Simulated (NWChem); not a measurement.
# AlH$_{3}$ (charge −1): energy and gradient calculation

- system: AlH$_{3}$, charge −1, multiplicity 2, SMILES [AlH3-]
- method: HF/3-21G, UHF (NWChem 7.3.0)

The geometry comes from this level: GFN2-xTB.

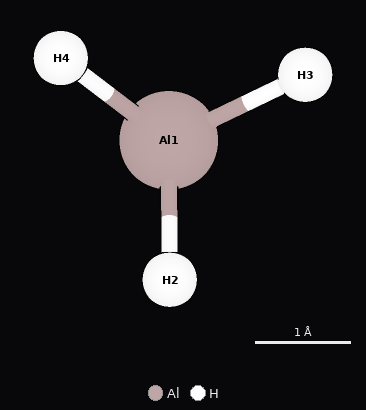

Fig. 1: The structure as given in the input (ball-and-stick view, seen on its broad side; atoms are numbered from 1 in the order of the input). Sticks mark near contacts. Bond lengths as drawn: Al–H 1.68 to 1.69 Å.

### Input file
```
echo
start mol
memory stack 880 mb heap 220 mb global 1100 mb
charge -1

geometry units atomic noautosym nocenter noautoz
  Al  -0.30435929   0.86048679  -0.58063725
  H    0.89179955   1.42498578   2.31385626
  H   -2.55133814  -1.29230811   0.09543117
  H    1.96389788  -0.99316446  -1.82866907
end

basis spherical bse
  * library 3-21G
end

scf
  doublet
  uhf
  thresh 1e-08
  maxiter 80
  print low
end

task scf gradient
```

Run on 1 thread of Intel Xeon (Granite Rapids), 16 GiB of memory available, shared host.

Launched with:
```bash
nwchem mol.nw > mol.out
```

### The program's output
```
============================== echo of input deck ==============================
echo
start mol
memory stack 880 mb heap 220 mb global 1100 mb
charge -1

geometry units atomic noautosym nocenter noautoz
  Al  -0.30435929   0.86048679  -0.58063725
  H    0.89179955   1.42498578   2.31385626
  H   -2.55133814  -1.29230811   0.09543117
  H    1.96389788  -0.99316446  -1.82866907
end

basis spherical bse
  * library 3-21G
end

scf
  doublet
  uhf
  thresh 1e-08
  maxiter 80
  print low
end

task scf gradient
================================================================================

             Northwest Computational Chemistry Package (NWChem) 7.3.0
             --------------------------------------------------------

           Job information
           ---------------

    nwchem branch   = 7.3.0
    use scalapack   = T
    input           = mol.nw
    prefix          = mol.
    data base       = ./mol.db
    status          = startup
    nproc           =        1

           Memory information
           ------------------

    heap     =     28835834 doubles =      220.0 Mbytes
    stack    =    115343359 doubles =      880.0 Mbytes
    global   =    144179200 doubles =     1100.0 Mbytes (distinct from heap & stack)
    total    =    288358393 doubles =     2200.0 Mbytes
    verify   = yes
    hardfail = no

           Directory information
           ---------------------

  0 permanent = .
  0 scratch   = .

                                NWChem Input Module
                                -------------------

                             Geometry "geometry" -> ""
                             -------------------------

 Output coordinates in a.u. (scale by  1.000000000 to convert to a.u.)

  No.       Tag          Charge          X              Y              Z
 ---- ---------------- ---------- -------------- -------------- --------------
    1 Al                  13.0000    -0.30435929     0.86048679    -0.58063725
    2 H                    1.0000     0.89179955     1.42498578     2.31385626
    3 H                    1.0000    -2.55133814    -1.29230811     0.09543117
    4 H                    1.0000     1.96389788    -0.99316446    -1.82866907

      Atomic Mass
      -----------

      Al                26.981540
      H                  1.007825

 Effective nuclear repulsion energy (a.u.)      12.8604091215

            Nuclear Dipole moment (a.u.)
            ----------------------------
        X                 Y               Z
 ---------------- ---------------- ----------------
    -3.6523114800    10.3258414800    -6.9676658900

            XYZ format geometry
            -------------------
     4
 geometry
 Al                   -0.16106001     0.45535003    -0.30726002
 H                     0.47192003     0.75407005     1.22444009
 H                    -1.35011010    -0.68386005     0.05050000
 H                     1.03925008    -0.52556004    -0.96769007

 Summary of "ao basis" -> "" (spherical)
 ------------------------------------------------------------------------------
       Tag                 Description            Shells   Functions and Types
 ---------------- ------------------------------  ------  ---------------------
 *                           3-21G                    on all atoms

                      Basis "ao basis" -> "ao basis" (spherical)
                      -----
  [basis functions not shown]

 Summary of "ao basis" -> "ao basis" (spherical)
 ------------------------------------------------------------------------------
       Tag                 Description            Shells   Functions and Types
 ---------------- ------------------------------  ------  ---------------------
 Al                          3-21G                   7       13   4s3p
 H                           3-21G                   2        2   2s

                                 NWChem SCF Module
                                 -----------------

  ao basis        = "ao basis"
  functions       =    19
  atoms           =     4
  alpha electrons =     9
  beta  electrons =     8
  charge          =  -1.00
  wavefunction    = UHF
  input vectors   = atomic
  output vectors  = ./mol.movecs
  use symmetry    = F
  symmetry adapt  = F

 Forming initial guess at       0.0s

 Starting SCF solution at       0.0s

       Final UHF  results
       ------------------

         Total SCF energy =   -242.267037284843
      One electron energy =   -366.491214875181
      Two electron energy =    111.363768468873
 Nuclear repulsion energy =     12.860409121466

                       Sz =      0.5000
                 Sz(Sz+1) =      0.7500
                      S^2 =      0.7526

        Time for solution =      0.1s

                              NWChem Gradients Module
                              -----------------------

                         UHF ENERGY GRADIENTS

    atom               coordinates                        gradient
                 x          y          z           x          y          z
   1 Al     -0.304359   0.860487  -0.580637   -0.008179   0.023369  -0.015616
   2 H       0.891800   1.424986   2.313856    0.002148  -0.008993   0.003640
   3 H      -2.551338  -1.292308   0.095431    0.004549  -0.007095   0.005332
   4 H       1.963898  -0.993164  -1.828669    0.001482  -0.007281   0.006644

 Task  times  cpu:        0.2s     wall:        0.2s
 Total times  cpu:        0.2s     wall:        0.2s
```

### Summary

```tsv
quantity	value
outcome	converged
total energy	−242.267037 hartree
basis functions	19
largest force	1.505 eV/Å
⟨S²⟩	0.753
wall time	0.74 s
peak memory	0.099 GiB
```
